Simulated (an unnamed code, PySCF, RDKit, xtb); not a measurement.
# Solving C4H8Cl2, step by step

Only the formula C4H8Cl2 is given. Aim: find the structure of lowest free energy at 298.15 K, then its properties.

The funnel: GFN2-xTB relaxations, single points with a density functional, relaxations at B3LYP-D3(BJ)/def2-SVP, harmonic vibrations, and a last energy at a higher level. All values are calculated.

4 further runs of the same task are left out: 4 set aside as unsound or not needed.

**1. Drawing up candidates**

All bonding patterns within simple valence rules are listed by program: one Lewis structure each, at most two rings and one unusual centre or charged pair. O–O, O–halogen and N–halogen bonds and N–N–N chains are not drawn. That gives 10 candidates.

```tsv
label	SMILES	spin
c002	CC(C)(Cl)CCl	singlet
c277	CC(C)C(Cl)Cl	singlet
c374	C[C@H](Cl)CCCl	singlet
c408	C[C@H](Cl)[C@@H](C)Cl	singlet
c426	C[C@H](Cl)[C@H](C)Cl	singlet
c486	CC(CCl)CCl	singlet
c521	CCC(C)(Cl)Cl	singlet
c647	CCCC(Cl)Cl	singlet
c664	CC[C@H](Cl)CCl	singlet
c871	ClCCCCCl	singlet
```

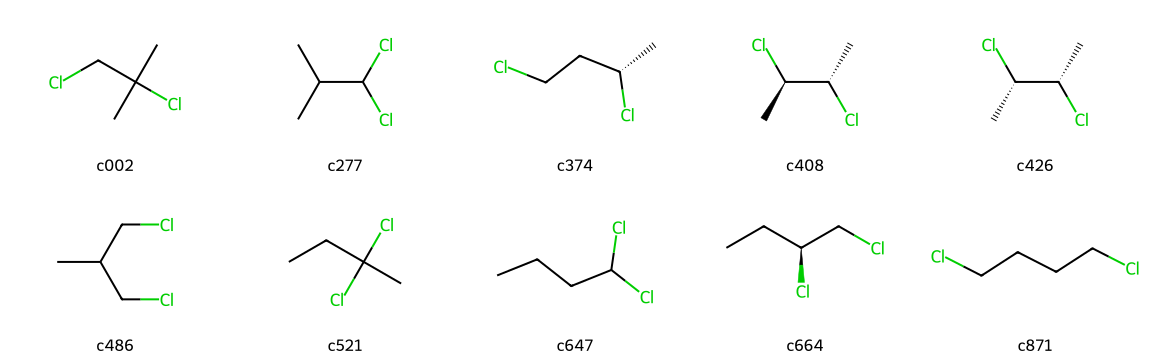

Structural formulas of the candidates.

Candidates are built by distance geometry, with a force field where one applies, in up to four conformers (letters a to d).

**2. First filter: tight binding**

All 31 starts are relaxed the same way. One of them, c277a (enumerated, embedded by distance geometry and MMFF94), in full:

start.xyz reads:

```xyz
14
c277a
C     -0.597711     0.879881     3.041928
C     -0.194916    -0.484373     2.436323
C      0.154144    -0.333811     0.948971
C     -1.282565    -1.567768     2.740500
Cl    -0.708245    -3.214855     2.323776
Cl    -2.816461    -1.217701     1.929192
H      0.224468     1.584163     2.907356
H     -1.463516     1.291169     2.449751
H     -0.842211     0.802104     4.140482
H      0.722947    -0.792397     2.941315
H     -0.697420    -0.004118     0.374791
H      0.478391    -1.294583     0.561681
H      0.952990     0.372656     0.836392
H     -1.480813    -1.588925     3.836957
```

Launch:

```console
xtb start.xyz --gfn 2 --opt
```

The program printed (excerpt; [...] marks lines left out):

```text
* xtb version 6.7.1
[...]
          :  # basis functions                  44          :
[...]
          :  # electrons                        38          :
[...]
          :  Hamiltonian                  GFN2-xTB          :
[...]
          :  net charge                          0          :
          :  unpaired electrons                  0          :
[...]
   *** convergence criteria satisfied after 14 iterations ***
[...]
   *** GEOMETRY OPTIMIZATION CONVERGED AFTER 7 ITERATIONS ***
[...]
   *** convergence criteria satisfied after 3 iterations ***
[...]
         ::                     SUMMARY                     ::
         :::::::::::::::::::::::::::::::::::::::::::::::::::::
         :: total energy             -21.751744966555 Eh    ::
         :: gradient norm              0.000640809586 Eh/a0 ::
         :: HOMO-LUMO gap              6.193141913763 eV    ::
         ::.................................................::
         :: SCC energy               -21.937010148167 Eh    ::
         :: -> isotropic ES            0.011481312411 Eh    ::
         :: -> anisotropic ES          0.001142194755 Eh    ::
         :: -> anisotropic XC          0.008435773045 Eh    ::
         :: -> dispersion             -0.010397967630 Eh    ::
         :: repulsion energy           0.185265181612 Eh    ::
         :: add. restraining           0.000000000000 Eh    ::
         :: total charge               0.000000000000 e     ::
         :::::::::::::::::::::::::::::::::::::::::::::::::::::
[...]
        19        2.0000           -0.4210727             -11.4580 (HOMO)
        20                         -0.1934789              -5.2648 (LUMO)
[...]
          | TOTAL ENERGY              -21.751744966555 Eh   |
          | GRADIENT NORM               0.000640809586 Eh/α |
          | HOMO-LUMO GAP               6.193141913763 eV   |
           -------------------------------------------------
[...]
```

**3. Distinct minima at GFN2-xTB**

31 of the 31 relaxations converged. 31 distinct structures remain, the lowest 22 here:

```tsv
label	start	SMILES after	spin	energy (kcal/mol)
c002a	drawn	CC(C)(Cl)CCl	singlet	0.0
c521a	drawn	CCC(C)(Cl)Cl	singlet	0.1
c521b	drawn	CCC(C)(Cl)Cl	singlet	0.3
c408a	drawn	C[C@H](Cl)[C@@H](C)Cl	singlet	1.1
c426a	drawn	C[C@H](Cl)[C@H](C)Cl	singlet	1.3
c002b	drawn	CC(C)(Cl)CCl	singlet	1.7
c426b	drawn	C[C@H](Cl)[C@H](C)Cl	singlet	2.6
c426c	drawn	C[C@H](Cl)[C@H](C)Cl	singlet	2.9
c408b	drawn	C[C@H](Cl)[C@@H](C)Cl	singlet	2.9
c374a	drawn	C[C@H](Cl)CCCl	singlet	3.6
c277a	drawn	CC(C)C(Cl)Cl	singlet	3.9
c277b	drawn	CC(C)C(Cl)Cl	singlet	4.0
c664a	drawn	CC[C@H](Cl)CCl	singlet	4.1
c374b	drawn	C[C@H](Cl)CCCl	singlet	4.2
c374c	drawn	C[C@H](Cl)CCCl	singlet	4.3
c374d	drawn	C[C@H](Cl)CCCl	singlet	4.6
c664b	drawn	CC[C@H](Cl)CCl	singlet	4.7
c486a	drawn	CC(CCl)CCl	singlet	4.8
c486c	drawn	CC(CCl)CCl	singlet	5.0
c486b	drawn	CC(CCl)CCl	singlet	5.1
c647b	drawn	CCCC(Cl)Cl	singlet	5.5
c647a	drawn	CCCC(Cl)Cl	singlet	5.6
```

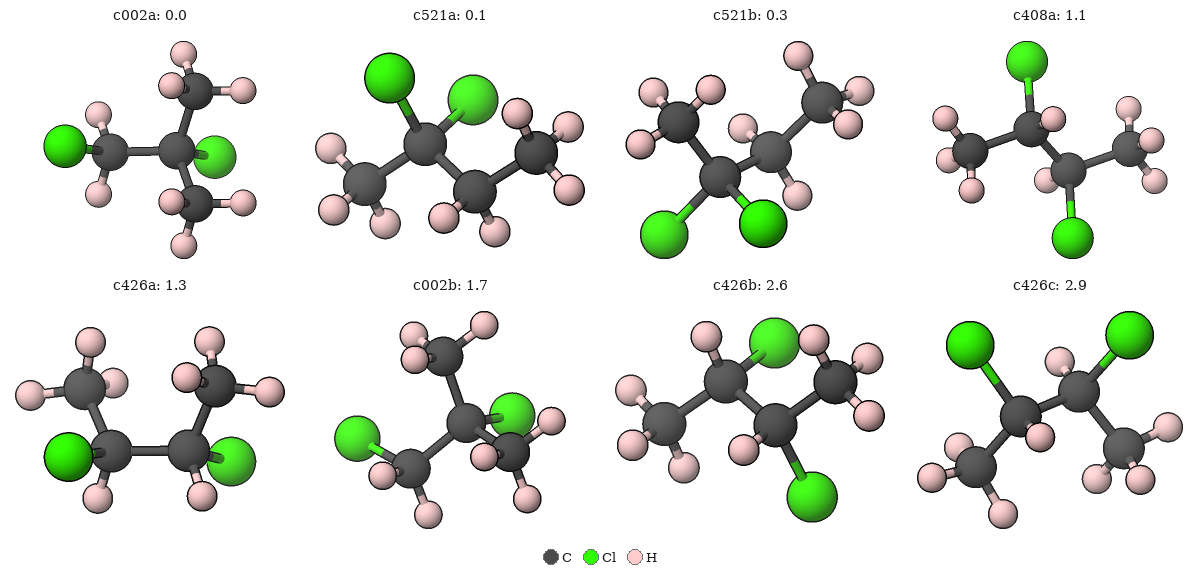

The 8 lowest minima that did not fall apart, with their GFN2-xTB energies in kcal/mol.

**4. Screening with a density functional**

A choice of the minima (the low ones first, few conformers of a pattern, up to a cap) and the lowest that fell apart get a single point at r2SCAN-D4/def2-SVP on the tight-binding geometry, and one at HF/STO-3G for comparison. The lowest singlets are also tried as triplets at the same geometry (label ending in t). Within 40 kcal/mol but not screened, among others: c426c, c374c, c374d, c486b, c647b, c647a, c664c, c647c, c664d, c871a and 5 more. The first, c002a:

input.yaml reads:

```yaml
crystal:
  periodic: [false, false, false]
  atoms:
    - symbol: C
      position_ang: [-1.236681, -0.657527, 1.540206]
    - symbol: C
      position_ang: [-0.565322, 0.705289, 1.492109]
    - symbol: C
      position_ang: [-0.952208, 1.574084, 2.677139]
    - symbol: C
      position_ang: [0.946972, 0.592576, 1.335049]
    - symbol: Cl
      position_ang: [-1.115993, 1.543903, -0.016185]
    - symbol: Cl
      position_ang: [1.679407, -0.218235, 2.742142]
    - symbol: H
      position_ang: [-2.316450, -0.544745, 1.591295]
    - symbol: H
      position_ang: [-0.988546, -1.239070, 0.655477]
    - symbol: H
      position_ang: [-0.896753, -1.197192, 2.421297]
    - symbol: H
      position_ang: [-0.503495, 2.561186, 2.593364]
    - symbol: H
      position_ang: [-0.605003, 1.108115, 3.596850]
    - symbol: H
      position_ang: [-2.032271, 1.686004, 2.725977]
    - symbol: H
      position_ang: [1.204107, 0.000048, 0.456790]
    - symbol: H
      position_ang: [1.405863, 1.578863, 1.261713]
basis:
  gaussian: {orbitals: def2-SVP}
hamiltonian: {xc: r2scan, dispersion: d4}
scf: {lower_state_search: "off"}
```

Launch:

```console
dft run input.yaml --threads 2 --pin off --max-ram 4350MiB --events-out events.jsonl --progress --plain --runs-dir runs
```

The program printed (excerpt; [...] marks lines left out):

```text
Warning: RAYON_NUM_THREADS=2 ignored (pool sized by the plan → 2); use --threads N
Functional definition: r2SCAN
  name "r2SCAN"
[...]
1486 factors; their error is unknown
[...]
mean field -29309.21274727 eV, -1077.0937019641 hartree, gradient 4.8e-6 eV, S^2 0.000000; 0 other end points of the search recorded, 0 dependent functions left out
reference -29309.21275626 eV, -1077.0937022945 hartree; 33, 33 occupied and 99, 99 virtual orbitals, 1486 factors
Total energy: -29309.30900147 eV, -1077.0972392410 hartree
Checks for a lower state left out: stability, starts, cluster_reference, orbital_swaps, neighbouring_geometries, increment
```

Run time: 3.3 s. Hardware: 2 threads of Arm Neoverse V1, shared host; peak memory 0.17 GiB.

Relative energies in kcal/mol, each column from its lowest structure that stays in one piece:

```tsv
label	SMILES	spin	GFN2-xTB	HF/STO-3G	r2SCAN-D4/def2-SVP
c002a	CC(C)(Cl)CCl	singlet	0.0	0.3	0.0
c426a	C[C@H](Cl)[C@H](C)Cl	singlet	1.3	0.5	0.6
c408a	C[C@H](Cl)[C@@H](C)Cl	singlet	1.1	0.4	0.9
c426b	C[C@H](Cl)[C@H](C)Cl	singlet	2.6	1.5	1.6
c521a	CCC(C)(Cl)Cl	singlet	0.1	3.3	1.7
c002b	CC(C)(Cl)CCl	singlet	1.7	1.7	2.0
c408b	C[C@H](Cl)[C@@H](C)Cl	singlet	2.9	2.0	2.5
c521b	CCC(C)(Cl)Cl	singlet	0.3	3.7	2.5
c664b	CC[C@H](Cl)CCl	singlet	4.7	2.2	3.5
c664a	CC[C@H](Cl)CCl	singlet	4.1	1.4	3.5
c374a	C[C@H](Cl)CCCl	singlet	3.6	0.0	3.6
c486a	CC(CCl)CCl	singlet	4.8	1.3	4.1
c374b	C[C@H](Cl)CCCl	singlet	4.2	0.9	4.4
c277a	CC(C)C(Cl)Cl	singlet	3.9	5.6	5.1
c486c	CC(CCl)CCl	singlet	5.0	1.6	5.4
c277b	CC(C)C(Cl)Cl	singlet	4.0	6.0	6.2
c002at	CC(C)(Cl)CCl	triplet	–	–	150.1
c426at	C[C@H](Cl)[C@H](C)Cl	triplet	–	–	152.6
```

**5. Third filter: density-functional geometries**

6 candidates are relaxed at B3LYP-D3(BJ)/def2-SVP (chosen among the lowest in one piece). The first, c002a:

input.yaml, as its differences from that of step 4:

```diff
@@ -32,4 +32,10 @@
 basis:
-  gaussian: {orbitals: def2-SVP}
-hamiltonian: {xc: r2scan, dispersion: d4}
-scf: {lower_state_search: "off"}
+  gaussian:
+    orbitals: def2-SVP
+hamiltonian:
+  xc: {name: B3LYP}
+  dispersion: d3bj
+scf:
+  lower_state_search: "off"
+relax:
+  f_tol: 0.003
```

Launch:

```console
dft run input.yaml --threads 2 --pin off --max-ram 4350MiB --events-out events.jsonl --progress --plain --runs-dir runs
```

The program printed (excerpt; [...] marks lines left out):

```text
Warning: RAYON_NUM_THREADS=2 ignored (pool sized by the plan → 2); use --threads N
[...]
Functional definition: B3LYP
  name "B3LYP"
[...]
1454 factors; integrals over basis functions are off by at most 3.2e-4 eV
[...]
mean field -29314.17487707 eV, -1077.2760568710 hartree, gradient 5.4e-6 eV, S^2 0.000000; 0 other end points of the search recorded, 0 dependent functions left out
[...]
Atom 10 at    -0.614471     1.113850     3.619679 Å, force     0.000038     0.000205    -0.000418 eV/Å
Atom 11 at    -2.051179     1.695619     2.725432 Å, force     0.000581    -0.000281    -0.000644 eV/Å
Atom 12 at     1.203588     0.003373     0.443511 Å, force    -0.000181     0.000206     0.000231 eV/Å
Atom 13 at     1.405484     1.587760     1.251024 Å, force    -0.000209    -0.000271     0.000001 eV/Å
Dipole moment:    -0.075615    -0.029202     0.076190 e Å
Checks for a lower state left out: stability, starts, cluster_reference, orbital_swaps, neighbouring_geometries, increment
```

It took 23 s on 2 threads of Arm Neoverse V1, shared host; peak memory 0.34 GiB.

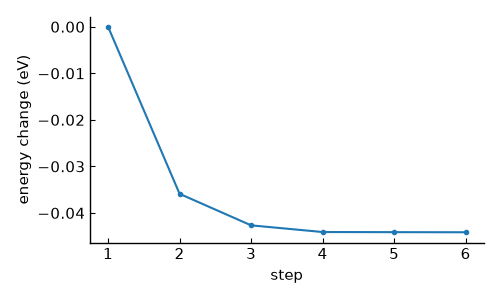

Energy along the run, all evaluated steps.

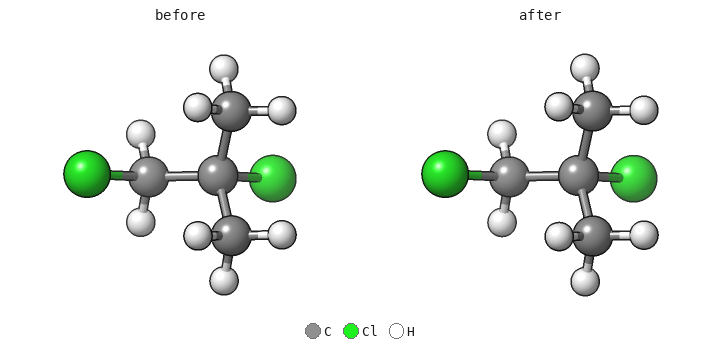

Before and after, at one scale.

After the run. Bond lengths: C1–C2 1.523 Å, C2–C3 1.523 Å, C2–C4 1.531 Å, C2–Cl5 1.849 Å, C4–Cl6 1.811 Å, C1–H7 1.099 Å, C1–H8 1.100 Å, C1–H9 1.101 Å, C3–H10 1.100 Å, C3–H11 1.101 Å, C3–H12 1.099 Å, C4–H13 1.097 Å, C4–H14 1.097 Å. Some angles: C1–C2–C3 112.5°, C1–C2–C4 112.6°, C1–C2–Cl5 107.6°, C3–C2–C4 112.6°, C3–C2–Cl5 107.6°, C4–C2–Cl5 103.2°, C2–C4–Cl6 112.0°, C2–C1–H7 110.4°, C2–C1–H8 111.0°, C2–C1–H9 109.4°.

**6. Ranking at B3LYP-D3(BJ)/def2-SVP**

```tsv
label	spin	r2SCAN-D4/def2-SVP (kcal/mol)	B3LYP-D3(BJ)/def2-SVP, relaxed (kcal/mol)	time
c002a	singlet	0.0	0.0	23 s
c426a	singlet	0.6	0.2	25 s
c408a	singlet	0.9	0.5	22 s
c426b	singlet	1.6	1.1	25 s
c521a	singlet	1.7	1.8	19 s
c002b	singlet	2.0	2.0	22 s
```

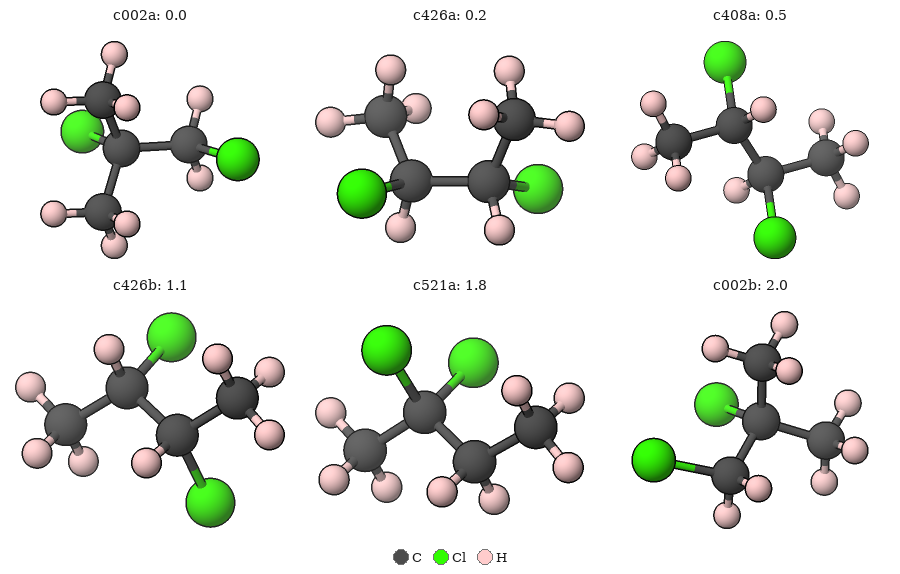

The relaxed structures, with energies at B3LYP-D3(BJ)/def2-SVP in kcal/mol.

**7. Are they minima? Harmonic frequencies**

The lowest few in one piece go on as finalists (c521a, c002b drop out). Harmonic vibrations at B3LYP-D3(BJ)/def2-SVP test each finalist and give the zero-point energy and the thermal terms. The first, c002a:

input.yaml reads:

```yaml
crystal:
  periodic: [false, false, false]
  atoms:
    - {symbol: C, position_ang: [-1.244914, -0.663641, 1.540712]}
    - {symbol: C, position_ang: [-0.563127, 0.697955, 1.505758]}
    - {symbol: C, position_ang: [-0.959167, 1.578735, 2.683627]}
    - {symbol: C, position_ang: [0.954653, 0.591443, 1.335249]}
    - {symbol: Cl, position_ang: [-1.103546, 1.555292, -0.041198]}
    - {symbol: Cl, position_ang: [1.740005, -0.228102, 2.746882]}
    - {symbol: H, position_ang: [-2.336732, -0.545247, 1.583340]}
    - {symbol: H, position_ang: [-0.991801, -1.253281, 0.647748]}
    - {symbol: H, position_ang: [-0.911388, -1.216529, 2.431892]}
    - {symbol: H, position_ang: [-0.503777, 2.576071, 2.599568]}
    - {symbol: H, position_ang: [-0.614471, 1.113850, 3.619679]}
    - {symbol: H, position_ang: [-2.051179, 1.695619, 2.725432]}
    - {symbol: H, position_ang: [1.203588, 0.003373, 0.443511]}
    - {symbol: H, position_ang: [1.405484, 1.587760, 1.251024]}
basis:
  gaussian:
    orbitals: def2-SVP
phonons: {}
scf:
  lower_state_search: "off"
hamiltonian:
  xc: {name: B3LYP}
  dispersion: d3bj
```

Launch:

```console
dft run input.yaml --threads 2 --pin off --max-ram 4350MiB --events-out events.jsonl --progress --plain --runs-dir runs
```

The program printed (excerpt; [...] marks lines left out):

```text
Warning: RAYON_NUM_THREADS=2 ignored (pool sized by the plan → 2); use --threads N
Functional definition: B3LYP
  name "B3LYP"
[...]
1455 factors; integrals over basis functions are off by at most 3.4e-4 eV
[...]
mean field -29314.22872137 eV, -1077.2780356125 hartree, gradient 3.2e-6 eV, S^2 0.000000; 0 other end points of the search recorded, 0 dependent functions left out
[...]
Atom 13 at     1.405484     1.587760     1.251024 Å, force    -0.000189    -0.000266    -0.000008 eV/Å
Dipole moment:    -0.075616    -0.029202     0.076190 e Å
Vibrations: 121.06 195.07 251.49 276.10 282.40 302.31 360.24 406.58 421.90 626.97 726.40 823.01 895.61 952.58 998.75 1021.48 1120.02 1128.33 1260.66 1286.92 1289.49 1390.79 1403.66 1453.60 1453.88 1454.69 1472.87 1483.54 3045.26 3049.35 3101.36 3135.25 3137.85 3142.33 3145.81 3174.26 [...]
Checks for a lower state left out: stability, starts, cluster_reference, orbital_swaps, neighbouring_geometries, increment
```

It took 4.7 min on 2 threads of Arm Neoverse V1, shared host; peak memory 0.34 GiB.

**8. Thermal terms of the finalists**

At 298.15 K and 1 atm, ideal gas, rigid rotor and harmonic oscillator:

```tsv
label	SMILES	spin	point group	lowest mode (cm⁻¹)	zero-point (kcal/mol)	G − E (kcal/mol)
c002a	CC(C)(Cl)CCl	singlet	Cs	121	71.2	51.1
c426a	C[C@H](Cl)[C@H](C)Cl	singlet	C2	94	71.5	51.3
c408a	C[C@H](Cl)[C@@H](C)Cl	singlet	Ci	69	71.4	51.1
c426b	C[C@H](Cl)[C@H](C)Cl	singlet	C2	85	71.4	51.2
```

Chiral structures get −RT ln 2 for their mirror image.

**9. Last filter: a higher level**

Single points at CCSD(T)/def2-SVP + MP2/def2-TZVPP - MP2/def2-SVP on the refined geometries decide the order.

c002a, CCSD(T)/def2-SVP:

input.yaml reads:

```yaml
crystal:
  periodic: [false, false, false]
  atoms:
    - symbol: C
      position_ang: [-1.244914, -0.663641, 1.540712]
    - symbol: C
      position_ang: [-0.563127, 0.697955, 1.505758]
    - symbol: C
      position_ang: [-0.959167, 1.578735, 2.683627]
    - symbol: C
      position_ang: [0.954653, 0.591443, 1.335249]
    - symbol: Cl
      position_ang: [-1.103546, 1.555292, -0.041198]
    - symbol: Cl
      position_ang: [1.740005, -0.228102, 2.746882]
    - symbol: H
      position_ang: [-2.336732, -0.545247, 1.583340]
    - symbol: H
      position_ang: [-0.991801, -1.253281, 0.647748]
    - symbol: H
      position_ang: [-0.911388, -1.216529, 2.431892]
    - symbol: H
      position_ang: [-0.503777, 2.576071, 2.599568]
    - symbol: H
      position_ang: [-0.614471, 1.113850, 3.619679]
    - symbol: H
      position_ang: [-2.051179, 1.695619, 2.725432]
    - symbol: H
      position_ang: [1.203588, 0.003373, 0.443511]
    - symbol: H
      position_ang: [1.405484, 1.587760, 1.251024]
basis:
  gaussian:
    orbitals: def2-SVP
correlation:
  method: ccsd_t
  frozen_orbitals: {H: 0, C: 1, Cl: 5}
```

Launch:

```console
dft run input.yaml --threads 2 --pin off --max-ram 4350MiB --events-out events.jsonl --progress --plain --runs-dir runs
```

The program printed (excerpt; [...] marks lines left out):

```text
Warning: RAYON_NUM_THREADS=2 ignored (pool sized by the plan → 2); use --threads N
Functional definition: HF
  name "HF"
[...]
1321 factors; integrals over basis functions are off by at most 1.6e-3 eV
[...]
mean field -29245.00069758 eV, -1074.7339526626 hartree, gradient 2.7e-6 eV, S^2 0.000000; 0 other end points of the search recorded, 0 dependent functions left out
14 core orbitals not correlated: weight in the atoms' cores, before any rotation towards them, 1.000 or more for the frozen orbitals, at most 0.000 for the correlated occupied ones
reference -29245.00069758 eV, -1074.7339526626 hartree; 19, 19 occupied and 99, 99 virtual orbitals, 1321 factors
second order -23.05048483 eV of doubles, -0.00000000 eV of singles
cycle   1  -24.29048653 eV  change    -1.2e0 eV  update   9.7e-2
[...]
cycle   8  -24.98369599 eV  change   -1.2e-5 eV  update   2.9e-5
perturbative correction -0.73621920 eV, -0.0270555565 hartree
Total energy: -29270.72061277 eV, -1075.6791421121 hartree
```

It took 30 s on 2 threads of Arm Neoverse V1, shared host; peak memory 0.89 GiB.

**10. c002a at MP2/def2-TZVPP**

input.yaml reads:

```yaml
crystal:
  periodic: [false, false, false]
  atoms:
    - {symbol: C, position_ang: [-1.244914, -0.663641, 1.540712]}
    - {symbol: C, position_ang: [-0.563127, 0.697955, 1.505758]}
    - {symbol: C, position_ang: [-0.959167, 1.578735, 2.683627]}
    - {symbol: C, position_ang: [0.954653, 0.591443, 1.335249]}
    - {symbol: Cl, position_ang: [-1.103546, 1.555292, -0.041198]}
    - {symbol: Cl, position_ang: [1.740005, -0.228102, 2.746882]}
    - {symbol: H, position_ang: [-2.336732, -0.545247, 1.583340]}
    - {symbol: H, position_ang: [-0.991801, -1.253281, 0.647748]}
    - {symbol: H, position_ang: [-0.911388, -1.216529, 2.431892]}
    - {symbol: H, position_ang: [-0.503777, 2.576071, 2.599568]}
    - {symbol: H, position_ang: [-0.614471, 1.113850, 3.619679]}
    - {symbol: H, position_ang: [-2.051179, 1.695619, 2.725432]}
    - {symbol: H, position_ang: [1.203588, 0.003373, 0.443511]}
    - {symbol: H, position_ang: [1.405484, 1.587760, 1.251024]}
basis:
  gaussian: {orbitals: def2-TZVPP}
correlation: {method: mp2, frozen_orbitals: {H: 0, C: 1, Cl: 5}}
```

Launch:

```console
dft run input.yaml --threads 2 --pin off --max-ram 4350MiB --events-out events.jsonl --progress --plain --runs-dir runs
```

The program printed (excerpt; [...] marks lines left out):

```text
Warning: RAYON_NUM_THREADS=2 ignored (pool sized by the plan → 2); use --threads N
Functional definition: HF
  name "HF"
[...]
1873 factors; integrals over basis functions are off by at most 1.2e-3 eV
[...]
mean field -29258.23746122 eV, -1075.2203947541 hartree, gradient 2.6e-6 eV, S^2 0.000000; 0 other end points of the search recorded, 0 dependent functions left out
14 core orbitals not correlated: weight in the atoms' cores, before any rotation towards them, 1.000 or more for the frozen orbitals, at most 0.000 for the correlated occupied ones
reference -29258.23746122 eV, -1075.2203947541 hartree; 19, 19 occupied and 287, 287 virtual orbitals, 1873 factors
second order -29.48801277 eV of doubles, -0.00000000 eV of singles
Total energy: -29287.72547398 eV, -1076.3040592355 hartree
```

Wall time 14 s (2 threads of Arm Neoverse V1, shared host); peak memory 1.1 GiB.

(Continued in part 2 of 2.)
